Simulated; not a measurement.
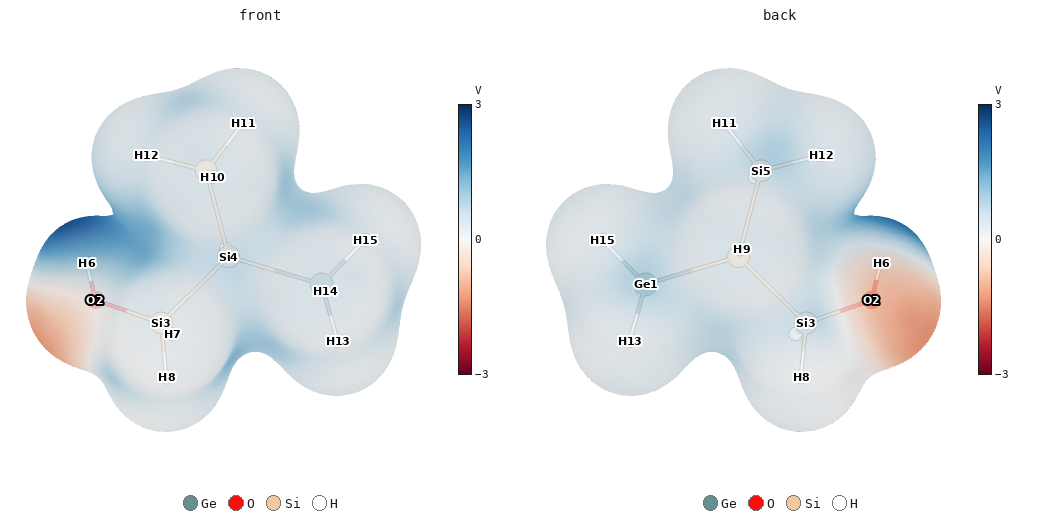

*GeH10OSi3. The molecular electrostatic potential painted on the density surface at 0.002 e/bohr³, seen from the front and from behind; the colour scale runs from red (negative) to blue (positive).*

Geometry: r2SCAN-D4/def2-SVP.

Level of theory: isolated molecule in a Gaussian basis; Kohn-Sham density functional theory, functional PBE0.

```yaml
atoms:
  - { symbol: Ge, position_ang: [-2.1582, 0.7170, 0.4544] }
  - { symbol: O, position_ang: [2.0924, -0.0896, -2.7338] }
  - { symbol: Si, position_ang: [1.0528, 0.8074, -1.7773] }
  - { symbol: Si, position_ang: [-0.8034, -0.4718, -1.1063] }
  - { symbol: Si, position_ang: [0.0337, -2.4109, -0.0842] }
  - { symbol: H, position_ang: [2.3632, -0.9497, -2.3913] }
  - { symbol: H, position_ang: [1.7197, 1.3118, -0.5314] }
  - { symbol: H, position_ang: [0.6467, 1.9765, -2.6053] }
  - { symbol: H, position_ang: [-1.6290, -0.8677, -2.2940] }
  - { symbol: H, position_ang: [0.7866, -2.0302, 1.1513] }
  - { symbol: H, position_ang: [-1.0471, -3.3745, 0.2847] }
  - { symbol: H, position_ang: [0.9901, -3.1055, -1.0064] }
  - { symbol: H, position_ang: [-2.7054, 2.0126, -0.1660] }
  - { symbol: H, position_ang: [-1.3210, 1.0867, 1.6894] }
  - { symbol: H, position_ang: [-3.3467, -0.1425, 0.9145] }
```

Question: Describe the electrostatic potential map.

Answer: The most negative region (about −1.3 V) lies over O2, the most positive (about +2.5 V) over H6. O2 is a likely acceptor of a hydrogen bond.

The run behind this (15 atoms in its input) took 23 s of wall time on 2 threads of Arm Neoverse N1. The command was `dft run input.yaml --threads 2 --pin off --max-ram 5220MiB --events-out events.jsonl --progress --plain --runs-dir runs`. The host was shared, and the program was a development build.
